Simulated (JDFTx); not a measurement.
## Solvation calculation, with input and output: ZrO (part 1 of 2)

The run: solvation calculation of ZrO (2 atoms in the cell). Method and program: Kohn-Sham DFT of a periodic cell, PBE with D3, PseudoDojo-SR-PBE-0.5-standard, no spin polarisation (JDFTx 1.7.0 (patched build)).

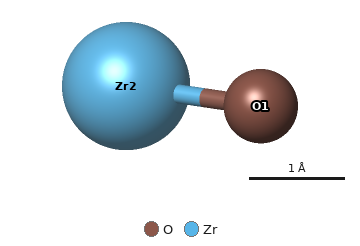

*The structure (ball-and-stick view of the molecule without its box, seen at a tilt; atoms are numbered from 1 in the order of the input). An atom can appear more than once, as a periodic image.*

### Input file
```
include ZrO.lattice
coords-type Lattice
include ZrO.ionpos

ion-species pseudo/O.upf
ion-species pseudo/Zr.upf
elec-cutoff 42
elec-ex-corr gga-PBE
van-der-waals D3
kpoint-folding 1 1 1
elec-n-bands 15
electronic-minimize nIterations 100 energyDiffThreshold 1e-06
fluid LinearPCM
pcm-variant CANDLE
fluid-solvent H2O
fluid-minimize nIterations 200 knormThreshold 1e-10
initial-state vacuum.$VAR
core-overlap-check none
forces-output-coords Cartesian

dump-name fluid.$VAR
dump End Ecomponents EigStats BandEigs Kpoints Forces ElecDensity Dtot KEdensity
```

### File ZrO.lattice
```
lattice \
   17.0075351216     0.0000000000     0.0000000000 \
    0.0000000000    17.0075351216     0.0000000000 \
    0.0000000000     0.0000000000    20.7869873709
```

### File ZrO.ionpos
```
ion O      0.5014444400     0.5023333300     0.4252909100 1
ion Zr     0.5014444400     0.5023333300     0.5808909100 1
```

Machine: 1 thread of Intel Xeon @ 2.50GHz (Skylake/Cascade Lake), 64 GiB of memory available, shared host.

Launch command:
```bash
jdftx -c 1 -i fluid.in -o fluid.out
```

### What the program printed
```
*************** JDFTx 1.7.0 (patched build) ***************

Input parsed successfully to the following command list (including defaults):
[... the input with its defaults ...]

---------- Setting up symmetries ----------

Found 16 point-group symmetries of the bravais lattice
Found 8 space-group symmetries with basis
Applied RMS atom displacement 0 bohrs to make symmetries exact.

---------- Initializing the Grid ----------
R =
[      17.0075            0            0  ]
[            0      17.0075            0  ]
[            0            0       20.787  ]
unit cell volume = 6012.77
G =
[   0.369435          0          0  ]
[          0   0.369435          0  ]
[          0          0   0.302265  ]
Minimum fftbox size, Smin = [  100  100  124  ]
Chosen fftbox size, S = [  100  100  126  ]

---------- Exchange Correlation functional ----------
Initalized PBE GGA exchange.
Initalized PBE GGA correlation.

---------- Setting up pseudopotentials ----------
Width of ionic core gaussian charges (only for fluid interactions / plotting) set to 0.274221

Reading pseudopotential file 'pseudo/O.upf':
  'O' pseudopotential, 'PBE' functional
  Generated using ONCVPSP code by D. R. Hamann
  6 valence electrons, 2 orbitals, 5 projectors, 936 radial grid points, with lMax = 2
    2S    l: 0   occupation:  2.0   eigenvalue: -0.880572
    2P    l: 1   occupation:  4.0   eigenvalue: -0.331869
  Core radius for overlap checks: 1.39 bohrs.

Reading pseudopotential file 'pseudo/Zr.upf':
  'Zr' pseudopotential, 'PBE' functional
  Generated using ONCVPSP code by D. R. Hamann
  12 valence electrons, 4 orbitals, 6 projectors, 1001 radial grid points, with lMax = 2
    4S    l: 0   occupation:  2.0   eigenvalue: -2.003021
    4P    l: 1   occupation:  6.0   eigenvalue: -1.192945
    4D    l: 2   occupation:  2.0   eigenvalue: -0.132262
    5S    l: 0   occupation:  2.0   eigenvalue: -0.163149
  Core radius for overlap checks: 1.48 bohrs.

Initialized 2 species with 2 total atoms.

Folded 1 k-points by 1x1x1 to 1 k-points.

---------- Setting up k-points, bands, fillings ----------
No reducable k-points.
Computing the number of bands and number of electrons
Calculating initial fillings.
Turning on subspace rotations due to non-scalar fillings.
nElectrons:  18.000000   nBands: 15   nStates: 1

----- Setting up reduced wavefunction bases (one per k-point) -----
average nbasis = 78153.000 , ideal nbasis = 78170.383

Initializing DFT-D3 calculator:
	Parameters set for gga-PBE functional
	s6:  1.000  s_r6:  1.217
	s8:  0.722  s_r8:  1.000
	Per-atom parameters loaded for:
	 O:  sqrtQ[a0]:  2.594  Rcov[a0]:  1.191  CN: [ 0.00 0.99 1.99 ]
	Zr:  sqrtQ[a0]:  7.434  Rcov[a0]:  2.627  CN: [ 0.00 1.94 3.91 ]

Initializing DFT-D2 calculator for fluid / solvation:
	 O:  C6:   12.14 Eh-a0^6  R0: 2.536 a0
	Zr:  C6:  427.91 Eh-a0^6  R0: 3.097 a0

---------- Setting up ewald sum ----------
Optimum gaussian width for ewald sums = 6.462936 bohr.
Real space sum over 1089 unit cells with max indices [  5  5  4  ]
Reciprocal space sum over 1573 terms with max indices [  5  5  6  ]

Computing DFT-D3 correction:
# coordination-number O 1.000
# coordination-number Zr 1.001
# diagonal-C6 O 12.81
# diagonal-C6 Zr 941.84
EvdW_6 =   -0.000146
EvdW_8 =   -0.000044

---------- Allocating electronic variables ----------
Reading eigenvalues from 'vacuum.eigenvals'.
Initializing wave functions:  reading from 'vacuum.wfns'
----- createFluidSolver() ----- (Fluid-side solver setup)
   Initializing fluid molecule 'H2O'
     Initializing site 'O'
       Electron density: proportional to exp(-r/0.36935)*erfc((r-0.51523)/0.36823) with norm 6.826
       Charge density: gaussian nuclear width 0.478731 with net site charge 0.826
       Polarizability: cuspless exponential with width 0.32 and norm 3.73
       Hard sphere radius: 2.57003 bohrs
       Positions in reference frame:
         [ +0.000000 +0.000000 +0.000000 ]
     Initializing site 'H'
       Electron density: proportional to exp(-r/0.34641)*erfc((r-0)/0.390882) with norm 0.587
       Charge density: gaussian nuclear width 0.377945 with net site charge -0.413
       Polarizability: cuspless exponential with width 0.39 and norm 3.3
       Positions in reference frame:
         [ +0.000000 -1.441945 +1.122523 ]
         [ +0.000000 +1.441945 +1.122523 ]
     Net charge: 0   dipole magnitude: 0.927204
     Initializing spherical shell mfKernel with radius 2.61727 Bohr
     deltaS corrections:
       site 'O': -7.54299
       site 'H': -6.83917

Correction to mu due to finite nuclear width = -0.00141442
   Cavity determined by nc: 0.00142 and sigma: 0.707107
   Nonlocal vdW cavity from gaussian model electron density with norm = 8 and sigma = 0.993594 bohr
   Charge asymmetry in cavity with sensitivity pCavity = 36.5 e-bohr/Eh
   Electrostatic cavity expanded by eta = 1.46 bohrs
   Weighted density cavitation model constrained by Nbulk: 0.0049383 bohr^-3, Pvap: 3.14029 kPa, Rvdw: 2.61727 bohr and sigmaBulk: 4.62e-05 Eh/bohr^2 at T: 298 K.
   Weighted density dispersion model using vdW pair potentials with single solvent site with sqrtC6eff: 0.77 SI.

Computing DFT-D3 correction:
# coordination-number O 1.000
# coordination-number Zr 1.001
# diagonal-C6 O 12.81
# diagonal-C6 Zr 941.84
EvdW_6 =   -0.000146
EvdW_8 =   -0.000044

-------- Electronic minimization -----------
	Linear fluid (dielectric constant: 78.4) occupying 0.754222 of unit cell:	Completed after 8 iterations at
ElecMinimize: Iter:   0  Etot: -63.276834107839832  |grad|_K:  3.887e-05  alpha:  1.000e+00
	Linear fluid (dielectric constant: 78.4) occupying 0.757200 of unit cell:	Completed after 5 iterations at
	Linear fluid (dielectric constant: 78.4) occupying 0.757601 of unit cell:	Completed after 2 iterations at
	SubspaceRotationAdjust: set factor to 1.09
ElecMinimize: Iter:   1  Etot: -63.278825391000368  |grad|_K:  3.476e-05  alpha:  1.123e+00  linmin: -1.322e-04
	Linear fluid (dielectric constant: 78.4) occupying 0.762363 of unit cell:	Completed after 4 iterations at
	Linear fluid (dielectric constant: 78.4) occupying 0.761843 of unit cell:	Completed after 2 iterations at
	SubspaceRotationAdjust: set factor to 1.33
ElecMinimize: Iter:   2  Etot: -63.280257795864486  |grad|_K:  3.476e-05  alpha:  1.005e+00  linmin: -4.436e-05
	Linear fluid (dielectric constant: 78.4) occupying 0.767855 of unit cell:	Completed after 5 iterations at
	Linear fluid (dielectric constant: 78.4) occupying 0.767013 of unit cell:	Completed after 1 iterations at
	SubspaceRotationAdjust: set factor to 1.57
ElecMinimize: Iter:   3  Etot: -63.281491575684143  |grad|_K:  3.923e-05  alpha:  8.678e-01  linmin: -2.091e-05
	Linear fluid (dielectric constant: 78.4) occupying 0.775077 of unit cell:	Completed after 6 iterations at
	Linear fluid (dielectric constant: 78.4) occupying 0.776190 of unit cell:	Completed after 3 iterations at
	SubspaceRotationAdjust: set factor to 1.81
ElecMinimize: Iter:   4  Etot: -63.283270894677841  |grad|_K:  4.715e-05  alpha:  9.859e-01  linmin:  2.179e-05
	Linear fluid (dielectric constant: 78.4) occupying 0.789988 of unit cell:	Completed after 7 iterations at
	Linear fluid (dielectric constant: 78.4) occupying 0.787589 of unit cell:	Completed after 4 iterations at
	SubspaceRotationAdjust: set factor to 1.97
ElecMinimize: Iter:   5  Etot: -63.285407869906855  |grad|_K:  4.892e-05  alpha:  8.123e-01  linmin:  4.642e-05
	Linear fluid (dielectric constant: 78.4) occupying 0.798690 of unit cell:	Completed after 7 iterations at
	Linear fluid (dielectric constant: 78.4) occupying 0.794980 of unit cell:	Completed after 4 iterations at
	SubspaceRotationAdjust: set factor to 2.02
ElecMinimize: Iter:   6  Etot: -63.286929605917550  |grad|_K:  3.897e-05  alpha:  5.343e-01  linmin: -9.316e-06
	Linear fluid (dielectric constant: 78.4) occupying 0.798496 of unit cell:	Completed after 5 iterations at
	Linear fluid (dielectric constant: 78.4) occupying 0.798357 of unit cell:	Completed after 0 iterations at
	SubspaceRotationAdjust: set factor to 2.02
ElecMinimize: Iter:   7  Etot: -63.287844622491562  |grad|_K:  3.385e-05  alpha:  5.127e-01  linmin:  6.334e-05
	Linear fluid (dielectric constant: 78.4) occupying 0.799376 of unit cell:	Completed after 4 iterations at
	Linear fluid (dielectric constant: 78.4) occupying 0.799365 of unit cell:	Completed after 0 iterations at
	SubspaceRotationAdjust: set factor to 2.18
ElecMinimize: Iter:   8  Etot: -63.288515577501656  |grad|_K:  2.976e-05  alpha:  5.070e-01  linmin:  1.013e-04
	Linear fluid (dielectric constant: 78.4) occupying 0.798447 of unit cell:	Completed after 4 iterations at
	Linear fluid (dielectric constant: 78.4) occupying 0.798434 of unit cell:	Completed after 0 iterations at
	SubspaceRotationAdjust: set factor to 2.54
ElecMinimize: Iter:   9  Etot: -63.289040718868890  |grad|_K:  2.847e-05  alpha:  5.140e-01  linmin:  9.935e-05
	Linear fluid (dielectric constant: 78.4) occupying 0.795792 of unit cell:	Completed after 3 iterations at
	Linear fluid (dielectric constant: 78.4) occupying 0.795539 of unit cell:	Completed after 0 iterations at
	SubspaceRotationAdjust: set factor to 3.3
ElecMinimize: Iter:  10  Etot: -63.289568931903901  |grad|_K:  2.701e-05  alpha:  5.621e-01  linmin:  2.222e-04
	Linear fluid (dielectric constant: 78.4) occupying 0.791050 of unit cell:	Completed after 3 iterations at
	Linear fluid (dielectric constant: 78.4) occupying 0.791797 of unit cell:	Completed after 1 iterations at
	SubspaceRotationAdjust: set factor to 4.25
ElecMinimize: Iter:  11  Etot: -63.289966060328567  |grad|_K:  2.621e-05  alpha:  4.710e-01  linmin:  4.113e-04
	Linear fluid (dielectric constant: 78.4) occupying 0.786733 of unit cell:	Completed after 4 iterations at
	Linear fluid (dielectric constant: 78.4) occupying 0.786866 of unit cell:	Completed after 0 iterations at
	SubspaceRotationAdjust: set factor to 5.7
ElecMinimize: Iter:  12  Etot: -63.290329772085656  |grad|_K:  2.299e-05  alpha:  4.591e-01  linmin:  2.319e-04
	Linear fluid (dielectric constant: 78.4) occupying 0.781768 of unit cell:	Completed after 4 iterations at
	Linear fluid (dielectric constant: 78.4) occupying 0.782999 of unit cell:	Completed after 2 iterations at
	SubspaceRotationAdjust: set factor to 6.95
ElecMinimize: Iter:  13  Etot: -63.290542501139512  |grad|_K:  1.893e-05  alpha:  3.527e-01  linmin:  6.734e-05
	Linear fluid (dielectric constant: 78.4) occupying 0.779642 of unit cell:	Completed after 3 iterations at
	Linear fluid (dielectric constant: 78.4) occupying 0.779790 of unit cell:	Completed after 0 iterations at
	SubspaceRotationAdjust: set factor to 6.75
ElecMinimize: Iter:  14  Etot: -63.290682819131987  |grad|_K:  1.640e-05  alpha:  3.378e-01  linmin:  4.624e-05
	Linear fluid (dielectric constant: 78.4) occupying 0.777303 of unit cell:	Completed after 3 iterations at
	Linear fluid (dielectric constant: 78.4) occupying 0.777802 of unit cell:	Completed after 0 iterations at
	SubspaceRotationAdjust: set factor to 5.62
ElecMinimize: Iter:  15  Etot: -63.290767958941998  |grad|_K:  1.537e-05  alpha:  2.721e-01  linmin:  7.487e-05
	Linear fluid (dielectric constant: 78.4) occupying 0.776208 of unit cell:	Completed after 2 iterations at
	Linear fluid (dielectric constant: 78.4) occupying 0.776420 of unit cell:	Completed after 0 iterations at
	SubspaceRotationAdjust: set factor to 4.72
ElecMinimize: Iter:  16  Etot: -63.290832562990957  |grad|_K:  1.435e-05  alpha:  2.368e-01  linmin:  1.280e-05
	Linear fluid (dielectric constant: 78.4) occupying 0.775619 of unit cell:	Completed after 2 iterations at
	Linear fluid (dielectric constant: 78.4) occupying 0.775391 of unit cell:	Completed after 0 iterations at
	SubspaceRotationAdjust: set factor to 4.94
ElecMinimize: Iter:  17  Etot: -63.290905294660192  |grad|_K:  1.279e-05  alpha:  3.020e-01  linmin: -7.604e-05
	Linear fluid (dielectric constant: 78.4) occupying 0.775181 of unit cell:	Completed after 1 iterations at
	Linear fluid (dielectric constant: 78.4) occupying 0.775139 of unit cell:	Completed after 0 iterations at
	SubspaceRotationAdjust: set factor to 5.9
ElecMinimize: Iter:  18  Etot: -63.290974744399634  |grad|_K:  1.205e-05  alpha:  3.578e-01  linmin: -7.781e-04
	Linear fluid (dielectric constant: 78.4) occupying 0.775672 of unit cell:	Completed after 1 iterations at
	Linear fluid (dielectric constant: 78.4) occupying 0.775643 of unit cell:	Completed after 0 iterations at
	SubspaceRotationAdjust: set factor to 6.82
ElecMinimize: Iter:  19  Etot: -63.291034307885425  |grad|_K:  1.173e-05  alpha:  3.379e-01  linmin: -1.823e-04
	Linear fluid (dielectric constant: 78.4) occupying 0.776851 of unit cell:	Completed after 1 iterations at
	Linear fluid (dielectric constant: 78.4) occupying 0.776547 of unit cell:	Completed after 0 iterations at
	SubspaceRotationAdjust: set factor to 6.42
ElecMinimize: Iter:  20  Etot: -63.291075677624598  |grad|_K:  1.188e-05  alpha:  2.524e-01  linmin:  1.395e-04
	Linear fluid (dielectric constant: 78.4) occupying 0.777914 of unit cell:	Completed after 1 iterations at
	Linear fluid (dielectric constant: 78.4) occupying 0.777822 of unit cell:	Completed after 0 iterations at
	SubspaceRotationAdjust: set factor to 5.63
ElecMinimize: Iter:  21  Etot: -63.291113804627706  |grad|_K:  9.186e-06  alpha:  2.352e-01  linmin:  3.936e-05
	Linear fluid (dielectric constant: 78.4) occupying 0.778775 of unit cell:	Completed after 0 iterations at
	Linear fluid (dielectric constant: 78.4) occupying 0.779195 of unit cell:	Completed after 1 iterations at
	SubspaceRotationAdjust: set factor to 5.44
ElecMinimize: Iter:  22  Etot: -63.291144612279822  |grad|_K:  7.767e-06  alpha:  3.403e-01  linmin:  4.117e-04
	Linear fluid (dielectric constant: 78.4) occupying 0.780278 of unit cell:	Completed after 1 iterations at
```

The JDFTx run behind this (2 atoms in its input) took 6.3 min of wall time on one thread of Intel Xeon Platinum 8259CL (Skylake/Cascade Lake). The machine was shared with other jobs.
